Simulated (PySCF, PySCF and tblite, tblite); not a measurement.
# C₆H₁₀Cl₂: a path driven as ring inversion, and NMR exchange, part 2 of 4

PySCF and tblite. Atoms count from 0. The steps go on from the part before.

## Step 11: Nudged elastic band, leg 4

Job settings and geometry (Å):

```
{"job": {"xc": "GFN2-xTB", "basis": "xTB", "kind": "neb"}, "charge": 0, "multiplicity": 1}
Cl     0.339155     3.020706    -0.530756
C      0.113006     1.246912    -0.527295
C     -1.081937     0.849574     0.322975
C     -1.429270    -0.622562     0.050477
C     -0.191477    -1.428834    -0.362531
C      1.048383    -0.915230     0.363848
C      1.372385     0.529703    -0.040171
Cl     2.072812     1.373488     1.378601
H     -0.064973     0.983842    -1.573423
H     -0.824492     0.999729     1.372408
H     -1.934640     1.488595     0.094345
H     -2.177797    -0.686970    -0.740344
H     -1.866647    -1.053285     0.951635
H     -0.341549    -2.481794    -0.121954
H     -0.034141    -1.360614    -1.440372
H      0.862466    -0.953354     1.438030
H      1.907750    -1.552538     0.154104
H      2.144845     0.571126    -0.811445
```

Standard output:

```text
image   E - E0 / eV
  0       0.0000
  1       0.0103
  2       0.0119
  3       0.1093
  4       0.2137
  5      -0.0189
  6      -0.2604
```

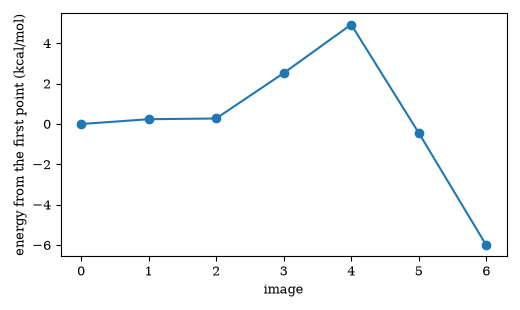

Energy along the band.

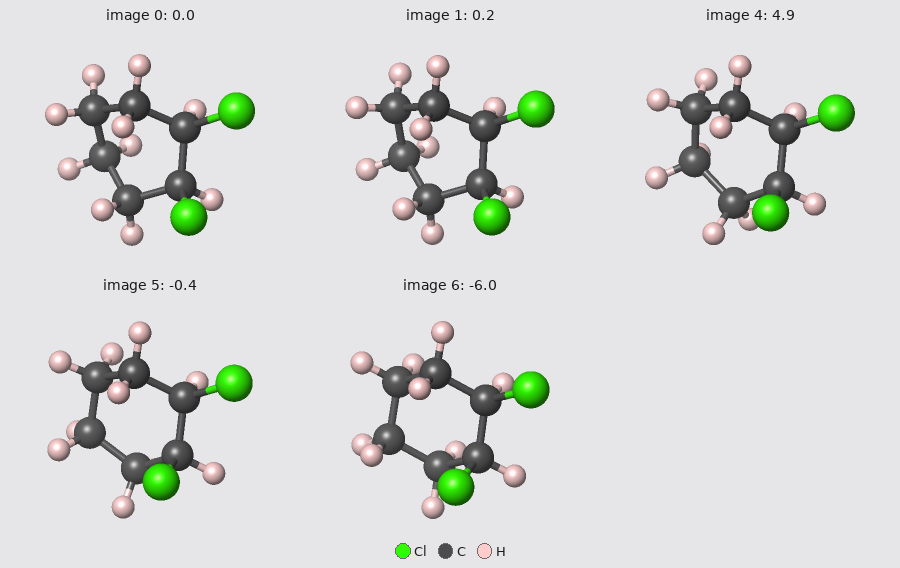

Images along the band, with energies in kcal/mol.

## Step 12: Saddle search, leg 4

Job settings and geometry (Å):

```
{"job": {"xc": "GFN2-xTB", "basis": "xTB", "kind": "saddle"}, "charge": 0, "multiplicity": 1}
Cl     0.365141     3.057605    -0.512323
C      0.124980     1.284528    -0.512196
C     -1.092114     0.888713     0.301156
C     -1.447490    -0.552766    -0.048929
C     -0.243369    -1.516864    -0.084751
C      1.177319    -0.936382     0.108227
C      1.353078     0.588401     0.042643
Cl     1.700353     1.230491     1.686866
H     -0.005027     1.002119    -1.561372
H     -0.862160     0.989798     1.362490
H     -1.934984     1.540928     0.071104
H     -1.925261    -0.552486    -1.030921
H     -2.185831    -0.915156     0.666537
H     -0.386935    -2.281156     0.678964
H     -0.263652    -2.034552    -1.044679
H      1.563685    -1.266119     1.072684
H      1.824734    -1.375941    -0.652369
H      2.237533     0.848840    -0.543129
```

Standard output:

```text
step      E/eV     max force
  0    -736.31965   0.0050
  1    -736.31986   0.0108
  2    -736.31987   0.0014
lowest wavenumbers (cm-1): -209.5 55.5 147.5 203.6 262.0 276.4
```

Point group C1; 1 imaginary mode, 210i cm⁻¹, carried by C4, H13, H14, C5. Steps downhill from it reached both ends.

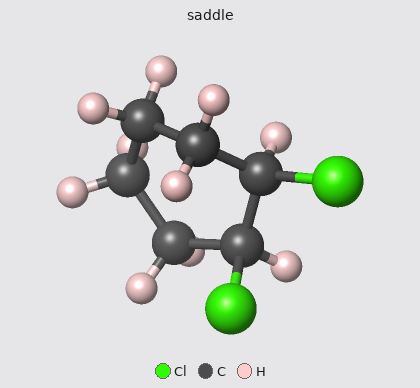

The saddle point.

## Step 13: Shieldings, start: CAM-B3LYP/pcSseg-1 in chloroform

Job settings and geometry (Å):

```
{"job": {"kind": "nmr", "xc": "CAM-B3LYP", "basis": "pcSseg-1", "solvent": "chloroform", "pop": false}, "charge": 0, "multiplicity": 1}
Cl     0.237566     1.795218     1.745047
C      0.275500     1.415409    -0.003809
C     -1.093399     0.910729    -0.449770
C     -1.425137    -0.431356     0.197343
C     -0.341149    -1.460125    -0.109210
C      1.018838    -0.961272     0.377083
C      1.339109     0.365426    -0.292882
Cl     2.946820     0.956809     0.229799
H      0.526400     2.356481    -0.500505
H     -1.851792     1.651041    -0.191743
H     -1.077674     0.804496    -1.537404
H     -2.390068    -0.782820    -0.170708
H     -1.503267    -0.297297     1.277041
H     -0.576406    -2.405736     0.380783
H     -0.299790    -1.640126    -1.186229
H      0.997018    -0.820409     1.458766
H      1.798885    -1.686745     0.142344
H      1.409787     0.236596    -1.377603
```

Standard output:

```text
coarse grid: 15968 points
cycle   1  E = -1154.7982860454  dE =  1.217e+00  |g| = 4.248e-01  |ddm| = 3.747e+00
cycle   2  E = -1154.8077336094  dE = -9.448e-03  |g| = 4.328e-01  |ddm| = 8.530e-01
cycle   3  E = -1154.8495261620  dE = -4.179e-02  |g| = 4.459e-02  |ddm| = 4.023e-01
cycle   4  E = -1154.8499498322  dE = -4.237e-04  |g| = 2.565e-02  |ddm| = 6.895e-02
cycle   5  E = -1154.8501067634  dE = -1.569e-04  |g| = 4.598e-03  |ddm| = 2.843e-02
cycle   6  E = -1154.8501126122  dE = -5.849e-06  |g| = 1.574e-03  |ddm| = 7.430e-03
final grid: 144464 points
cycle   7  E = -1154.9068756010  dE = -3.792e-05  |g| = 5.284e-03  |ddm| = 1.938e-02
cycle   8  E = -1154.9068750507  dE =  5.503e-07  |g| = 5.628e-03  |ddm| = 9.621e-03
cycle   9  E = -1154.9068826758  dE = -7.625e-06  |g| = 3.850e-04  |ddm| = 5.032e-03
cycle  10  E = -1154.9068827026  dE = -2.681e-08  |g| = 2.122e-04  |ddm| = 5.598e-04
cycle  11  E = -1154.9068827134  dE = -1.082e-08  |g| = 3.243e-05  |ddm| = 2.066e-04
cycle  12  E = -1154.9068827137  dE = -3.242e-10  |g| = 5.623e-06  |ddm| = 4.776e-05
converged SCF energy = -1154.9068827137

GIAO shielding tensors (ppm)
atom      isotropic    diamagn.    paramagn.     s11        s22        s33       span
  0 Cl     841.020    1147.379    -306.359    672.857    797.990   1052.212    379.355
  1 C      113.369     246.090    -132.721     80.917    119.087    140.103     59.186
  2 C      147.136     245.491     -98.355    140.145    143.972    157.290     17.145
  3 C      163.074     245.406     -82.332    156.054    162.118    171.049     14.995
  4 C      155.466     245.497     -90.032    151.733    155.007    159.658      7.925
  5 C      150.257     245.270     -95.012    134.209    144.408    172.155     37.946
  6 C      115.616     243.547    -127.932     89.004    112.214    145.630     56.626
  7 Cl     769.100    1146.309    -377.208    550.157    690.559   1066.585    516.428
  8 H       27.277      29.516      -2.240     23.998     24.882     32.950      8.951
  9 H       29.645      29.072       0.573     24.755     27.755     36.424     11.668
 10 H       29.996      30.042      -0.046     26.110     27.366     36.513     10.403
 11 H       30.345      28.709       1.637     25.020     27.723     38.292     13.272
 12 H       29.888      29.580       0.308     25.573     29.890     34.200      8.627
 13 H       29.970      28.616       1.354     24.750     27.606     37.554     12.805
 14 H       30.500      30.098       0.403     26.303     28.491     36.706     10.404
 15 H       29.595      29.241       0.354     26.886     29.639     32.259      5.374
 16 H       29.904      28.890       1.013     24.096     29.587     36.028     11.931
 17 H       27.684      29.534      -1.850     22.180     29.122     31.750      9.570
```

Run time: 31 s. Hardware: 1 thread of AMD EPYC 9R14, shared host; peak memory 1.1 GiB.

Key values: HOMO -9.64 eV, LUMO 1.76 eV; dipole 4.19 D.

## Step 14: Shieldings, saddle of leg 1: CAM-B3LYP/pcSseg-1 in chloroform

Job settings and geometry (Å):

```
{"job": {"kind": "nmr", "xc": "CAM-B3LYP", "basis": "pcSseg-1", "solvent": "chloroform", "pop": false}, "charge": 0, "multiplicity": 1}
Cl     0.256901     1.329353     1.944990
C      0.325636     1.378714     0.161103
C     -1.032091     1.043998    -0.432856
C     -1.483212    -0.397136    -0.144896
C     -0.405224    -1.410935     0.302336
C      1.084331    -1.013385     0.202041
C      1.326376     0.371875    -0.373054
Cl     3.001222     0.888597    -0.001465
H      0.622048     2.398163    -0.098587
H     -1.776896     1.743980    -0.052681
H     -0.953938     1.203492    -1.511238
H     -1.973416    -0.775246    -1.042941
H     -2.242750    -0.366938     0.636399
H     -0.600165    -1.660884     1.344891
H     -0.552998    -2.327403    -0.269747
H      1.518820    -1.035018     1.202419
H      1.628398    -1.740430    -0.402086
H      1.256958     0.369201    -1.464629
```

Standard output:

```text
coarse grid: 15968 points
cycle   1  E = -1154.7835494893  dE =  1.186e+00  |g| = 4.168e-01  |ddm| = 3.768e+00
cycle   2  E = -1154.7929793242  dE = -9.430e-03  |g| = 4.231e-01  |ddm| = 8.456e-01
cycle   3  E = -1154.8329138936  dE = -3.993e-02  |g| = 4.451e-02  |ddm| = 4.075e-01
cycle   4  E = -1154.8333495098  dE = -4.356e-04  |g| = 2.454e-02  |ddm| = 6.842e-02
cycle   5  E = -1154.8334934885  dE = -1.440e-04  |g| = 4.545e-03  |ddm| = 2.876e-02
cycle   6  E = -1154.8334992458  dE = -5.757e-06  |g| = 1.506e-03  |ddm| = 7.531e-03
final grid: 144464 points
cycle   7  E = -1154.8907219817  dE = -3.898e-05  |g| = 5.132e-03  |ddm| = 2.223e-02
cycle   8  E = -1154.8907216922  dE =  2.895e-07  |g| = 5.389e-03  |ddm| = 9.671e-03
cycle   9  E = -1154.8907287073  dE = -7.015e-06  |g| = 3.848e-04  |ddm| = 5.020e-03
cycle  10  E = -1154.8907287347  dE = -2.740e-08  |g| = 2.170e-04  |ddm| = 6.009e-04
cycle  11  E = -1154.8907287462  dE = -1.153e-08  |g| = 3.311e-05  |ddm| = 2.205e-04
cycle  12  E = -1154.8907287466  dE = -3.370e-10  |g| = 6.628e-06  |ddm| = 5.181e-05
converged SCF energy = -1154.8907287466

GIAO shielding tensors (ppm)
atom      isotropic    diamagn.    paramagn.     s11        s22        s33       span
  0 Cl     862.297    1147.730    -285.433    732.002    776.401   1078.488    346.486
  1 C      113.419     246.507    -133.088     84.024    116.690    139.544     55.520
  2 C      150.342     245.027     -94.685    140.352    142.757    167.917     27.564
  3 C      170.464     242.970     -72.506    154.687    176.044    180.660     25.973
  4 C      167.997     242.097     -74.100    147.719    175.650    180.621     32.903
  5 C      153.868     243.867     -89.999    128.030    155.371    178.204     50.174
  6 C      116.716     243.135    -126.418     88.123    112.791    149.236     61.113
  7 Cl     766.581    1146.334    -379.752    541.378    685.757   1072.609    531.231
  8 H       27.462      29.809      -2.348     24.492     24.870     33.022      8.530
  9 H       29.578      29.098       0.480     25.061     27.525     36.147     11.087
 10 H       29.872      29.899      -0.027     24.991     27.905     36.721     11.729
 11 H       30.113      28.852       1.261     24.264     28.364     37.711     13.447
 12 H       29.885      28.773       1.112     25.096     27.729     36.829     11.733
 13 H       29.675      28.896       0.778     25.262     28.029     35.734     10.472
 14 H       29.968      28.623       1.346     23.391     28.801     37.714     14.322
 15 H       29.571      29.283       0.288     26.488     29.156     33.068      6.580
 16 H       29.569      28.708       0.861     23.664     29.340     35.703     12.039
 17 H       27.639      29.501      -1.862     22.227     28.842     31.848      9.621
```

Run time: 32 s. Hardware: 1 thread of AMD EPYC 9R14, shared host; peak memory 1.2 GiB.

In short: HOMO -9.70 eV, LUMO 1.71 eV; dipole 3.93 D.

## Step 15: Single-point energy, minimum 1: CAM-B3LYP/pcSseg-1 in chloroform

Job settings and geometry (Å):

```
{"job": {"kind": "sp", "xc": "CAM-B3LYP", "basis": "pcSseg-1", "solvent": "chloroform", "pop": false}, "charge": 0, "multiplicity": 1}
Cl     0.182131     2.816875     0.850749
C      0.298420     1.427816    -0.275718
C     -1.079841     0.802166    -0.503680
C     -1.313142    -0.371986     0.438512
C     -0.317126    -1.500761     0.147488
C      1.022888    -0.959844    -0.370161
C      1.335550     0.410670     0.215818
Cl     1.395016     0.280839     2.001242
H      0.666499     1.860909    -1.210682
H     -1.848750     1.561864    -0.363148
H     -1.141412     0.455454    -1.537794
H     -2.333520    -0.739667     0.325233
H     -1.198433    -0.025387     1.465245
H     -0.151384    -2.073295     1.059835
H     -0.729602    -2.180776    -0.599435
H      1.825749    -1.654666    -0.122427
H      0.996836    -0.854513    -1.457174
H      2.337435     0.741429    -0.069473
```

Standard output:

```text
coarse grid: 15968 points
cycle   1  E = -1154.7812582412  dE =  1.211e+00  |g| = 4.327e-01  |ddm| = 3.770e+00
cycle   2  E = -1154.7897584187  dE = -8.500e-03  |g| = 4.465e-01  |ddm| = 8.842e-01
cycle   3  E = -1154.8345299304  dE = -4.477e-02  |g| = 4.428e-02  |ddm| = 4.146e-01
cycle   4  E = -1154.8349414435  dE = -4.115e-04  |g| = 2.626e-02  |ddm| = 7.122e-02
cycle   5  E = -1154.8351054386  dE = -1.640e-04  |g| = 4.756e-03  |ddm| = 2.855e-02
cycle   6  E = -1154.8351117053  dE = -6.267e-06  |g| = 1.491e-03  |ddm| = 7.881e-03
final grid: 144464 points
cycle   7  E = -1154.8921170423  dE = -3.961e-05  |g| = 5.225e-03  |ddm| = 2.500e-02
cycle   8  E = -1154.8921165134  dE =  5.288e-07  |g| = 5.570e-03  |ddm| = 9.428e-03
cycle   9  E = -1154.8921239695  dE = -7.456e-06  |g| = 3.832e-04  |ddm| = 4.988e-03
cycle  10  E = -1154.8921239959  dE = -2.644e-08  |g| = 2.186e-04  |ddm| = 5.630e-04
cycle  11  E = -1154.8921240075  dE = -1.152e-08  |g| = 3.162e-05  |ddm| = 2.212e-04
cycle  12  E = -1154.8921240078  dE = -2.892e-10  |g| = 6.074e-06  |ddm| = 4.752e-05
converged SCF energy = -1154.8921240078
```

Run time: 16 s. Hardware: 1 thread of AMD EPYC 9R14, shared host; peak memory 0.79 GiB.

Key values: HOMO -9.42 eV, LUMO 1.52 eV; dipole 4.29 D.

Single-point energy, saddle of leg 2: CAM-B3LYP/pcSseg-1 in chloroform:

Job settings and geometry (Å):

```
{"job": {"kind": "sp", "xc": "CAM-B3LYP", "basis": "pcSseg-1", "solvent": "chloroform", "pop": false}, "charge": 0, "multiplicity": 1}
Cl     0.414652     3.013315     0.322189
C      0.284958     1.372810    -0.392707
C     -1.158473     0.855307    -0.330732
C     -1.281331    -0.436405     0.471820
C     -0.326326    -1.504177    -0.056631
C      1.114607    -0.985192    -0.221037
C      1.307436     0.448888     0.260191
Cl     1.249372     0.529924     2.049215
H      0.591799     1.502206    -1.434983
H     -1.802750     1.616440     0.109462
H     -1.508332     0.677467    -1.349945
H     -2.306715    -0.802552     0.398557
H     -1.075902    -0.239572     1.522211
H     -0.338440    -2.353923     0.625852
H     -0.690778    -1.856173    -1.023400
H      1.813559    -1.625763     0.316974
H      1.398098    -1.006270    -1.275854
H      2.314566     0.793671     0.008817
```

Standard output:

```text
coarse grid: 15968 points
cycle   1  E = -1154.7812502796  dE =  1.196e+00  |g| = 4.315e-01  |ddm| = 3.773e+00
cycle   2  E = -1154.7897001463  dE = -8.450e-03  |g| = 4.456e-01  |ddm| = 8.743e-01
cycle   3  E = -1154.8342358923  dE = -4.454e-02  |g| = 4.404e-02  |ddm| = 4.109e-01
cycle   4  E = -1154.8346521906  dE = -4.163e-04  |g| = 2.577e-02  |ddm| = 7.028e-02
cycle   5  E = -1154.8348111837  dE = -1.590e-04  |g| = 4.625e-03  |ddm| = 2.794e-02
cycle   6  E = -1154.8348171922  dE = -6.008e-06  |g| = 1.543e-03  |ddm| = 7.769e-03
final grid: 144464 points
cycle   7  E = -1154.8919507993  dE = -3.678e-05  |g| = 5.092e-03  |ddm| = 2.158e-02
cycle   8  E = -1154.8919502954  dE =  5.039e-07  |g| = 5.424e-03  |ddm| = 9.123e-03
cycle   9  E = -1154.8919573945  dE = -7.099e-06  |g| = 3.646e-04  |ddm| = 4.771e-03
cycle  10  E = -1154.8919574183  dE = -2.380e-08  |g| = 2.128e-04  |ddm| = 5.417e-04
cycle  11  E = -1154.8919574294  dE = -1.109e-08  |g| = 2.894e-05  |ddm| = 2.150e-04
cycle  12  E = -1154.8919574297  dE = -2.769e-10  |g| = 5.677e-06  |ddm| = 4.886e-05
converged SCF energy = -1154.8919574297
```

Run time: 13 s. Hardware: 1 thread of AMD EPYC 9R14, shared host; peak memory 0.79 GiB.

This run: HOMO -9.37 eV, LUMO 1.55 eV; dipole 4.22 D.

## Step 16: Single-point energy, minimum 2: CAM-B3LYP/pcSseg-1 in chloroform

Job settings and geometry (Å):

```
{"job": {"kind": "sp", "xc": "CAM-B3LYP", "basis": "pcSseg-1", "solvent": "chloroform", "pop": false}, "charge": 0, "multiplicity": 1}
Cl     0.543664     2.998371    -0.493953
C      0.232683     1.236355    -0.551541
C     -1.172689     0.933960    -0.035658
C     -1.288644    -0.528161     0.420836
C     -0.300642    -1.411580    -0.332856
C      1.139219    -1.024674     0.023039
C      1.299149     0.486658     0.228379
Cl     1.180372     0.908093     1.967010
H      0.332512     0.961183    -1.605133
H     -1.397613     1.595137     0.801484
H     -1.888485     1.148277    -0.830468
H     -2.307829    -0.880009     0.258936
H     -1.076115    -0.600628     1.487660
H     -0.465059    -2.458926    -0.077672
H     -0.466002    -1.304641    -1.406727
H      1.444449    -1.533192     0.937977
H      1.813423    -1.345065    -0.773579
H      2.295966     0.817679    -0.071803
```

Standard output:

```text
coarse grid: 15968 points
cycle   1  E = -1154.7872679468  dE =  1.206e+00  |g| = 4.254e-01  |ddm| = 3.779e+00
cycle   2  E = -1154.7961593176  dE = -8.891e-03  |g| = 4.362e-01  |ddm| = 8.687e-01
cycle   3  E = -1154.8386397948  dE = -4.248e-02  |g| = 4.471e-02  |ddm| = 4.145e-01
cycle   4  E = -1154.8390625600  dE = -4.228e-04  |g| = 2.612e-02  |ddm| = 7.084e-02
cycle   5  E = -1154.8392253286  dE = -1.628e-04  |g| = 4.562e-03  |ddm| = 2.906e-02
cycle   6  E = -1154.8392311436  dE = -5.815e-06  |g| = 1.572e-03  |ddm| = 7.671e-03
final grid: 144464 points
cycle   7  E = -1154.8963424652  dE = -4.125e-05  |g| = 5.039e-03  |ddm| = 2.533e-02
cycle   8  E = -1154.8963420433  dE =  4.219e-07  |g| = 5.362e-03  |ddm| = 9.260e-03
cycle   9  E = -1154.8963489534  dE = -6.910e-06  |g| = 3.840e-04  |ddm| = 4.867e-03
cycle  10  E = -1154.8963489806  dE = -2.721e-08  |g| = 2.233e-04  |ddm| = 6.176e-04
cycle  11  E = -1154.8963489927  dE = -1.218e-08  |g| = 3.266e-05  |ddm| = 2.313e-04
cycle  12  E = -1154.8963489931  dE = -3.306e-10  |g| = 5.890e-06  |ddm| = 5.294e-05
converged SCF energy = -1154.8963489931
```

Run time: 13 s. Hardware: 1 thread of AMD EPYC 9R14, shared host; peak memory 0.81 GiB.

This run: HOMO -9.57 eV, LUMO 1.65 eV; dipole 4.10 D.

**Single-point energy, minimum 3: CAM-B3LYP/pcSseg-1 in chloroform**

Job settings and geometry (Å):

```
{"job": {"kind": "sp", "xc": "CAM-B3LYP", "basis": "pcSseg-1", "solvent": "chloroform", "pop": false}, "charge": 0, "multiplicity": 1}
Cl     0.339155     3.020706    -0.530756
C      0.113006     1.246912    -0.527295
C     -1.081937     0.849574     0.322975
C     -1.429270    -0.622562     0.050477
C     -0.191477    -1.428834    -0.362531
C      1.048383    -0.915230     0.363848
C      1.372385     0.529703    -0.040171
Cl     2.072812     1.373488     1.378601
H     -0.064973     0.983842    -1.573423
H     -0.824492     0.999729     1.372408
H     -1.934640     1.488595     0.094345
H     -2.177797    -0.686970    -0.740344
H     -1.866647    -1.053285     0.951635
H     -0.341549    -2.481794    -0.121954
H     -0.034141    -1.360614    -1.440372
H      0.862466    -0.953354     1.438030
H      1.907750    -1.552538     0.154104
H      2.144845     0.571126    -0.811445
```

Standard output:

```text
coarse grid: 15968 points
cycle   1  E = -1154.7851417440  dE =  1.202e+00  |g| = 4.248e-01  |ddm| = 3.798e+00
cycle   2  E = -1154.7935056652  dE = -8.364e-03  |g| = 4.381e-01  |ddm| = 8.707e-01
cycle   3  E = -1154.8362997059  dE = -4.279e-02  |g| = 4.454e-02  |ddm| = 4.142e-01
cycle   4  E = -1154.8367300510  dE = -4.303e-04  |g| = 2.533e-02  |ddm| = 6.938e-02
cycle   5  E = -1154.8368834810  dE = -1.534e-04  |g| = 4.519e-03  |ddm| = 2.819e-02
cycle   6  E = -1154.8368891382  dE = -5.657e-06  |g| = 1.656e-03  |ddm| = 7.345e-03
final grid: 144464 points
cycle   7  E = -1154.8939903897  dE = -4.021e-05  |g| = 5.117e-03  |ddm| = 2.282e-02
cycle   8  E = -1154.8939899904  dE =  3.993e-07  |g| = 5.426e-03  |ddm| = 9.280e-03
cycle   9  E = -1154.8939970620  dE = -7.072e-06  |g| = 3.614e-04  |ddm| = 4.854e-03
cycle  10  E = -1154.8939970847  dE = -2.274e-08  |g| = 2.295e-04  |ddm| = 5.757e-04
cycle  11  E = -1154.8939970976  dE = -1.288e-08  |g| = 2.882e-05  |ddm| = 2.311e-04
cycle  12  E = -1154.8939970979  dE = -2.658e-10  |g| = 5.374e-06  |ddm| = 4.744e-05
converged SCF energy = -1154.8939970979
```

It took 13 s on 1 thread of AMD EPYC 9R14, shared host; peak memory 0.79 GiB.

In short: HOMO -9.53 eV, LUMO 1.46 eV; dipole 4.49 D.

[end of part 2 of 4]
